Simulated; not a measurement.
```sh
dft run in.yaml --threads 2 --pin off --events-out ev --progress --plain --max-ram 4352MiB
```

```yaml
crystal:
  periodic: [false, false, false]
  atoms:
    - {symbol: F, position_ang: [-1.056683, 0.563973, -0.147428]}
    - {symbol: C, position_ang: [0.033255, 0.021928, 0.010771]}
    - {symbol: F, position_ang: [0.105062, -1.191423, -0.160828]}
    - {symbol: H, position_ang: [0.918365, 0.605532, 0.297485]}
basis:
  gaussian: {orbitals: def2-TZVPP}
total_charge: 1
hamiltonian: {xc: r2scan, dispersion: d4}
```

Work out the structure from the coordinates.

The species is CHF₂⁺. SMILES: `F[CH+]F`. Among its groups: C–F bond. This geometry has C2v symmetry. All atoms lie on one plane. Coordination: 1 C trigonal planar.

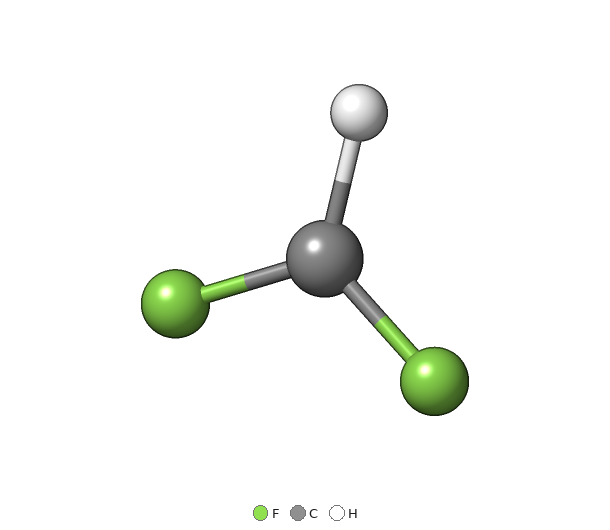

Time and hardware: the r2SCAN-D4/def2-TZVPP run behind this (4 atoms in its input) took 1.1 s of wall time on 2 threads of Arm Neoverse V2. The host was shared, so the time is rough. The program was a development build.
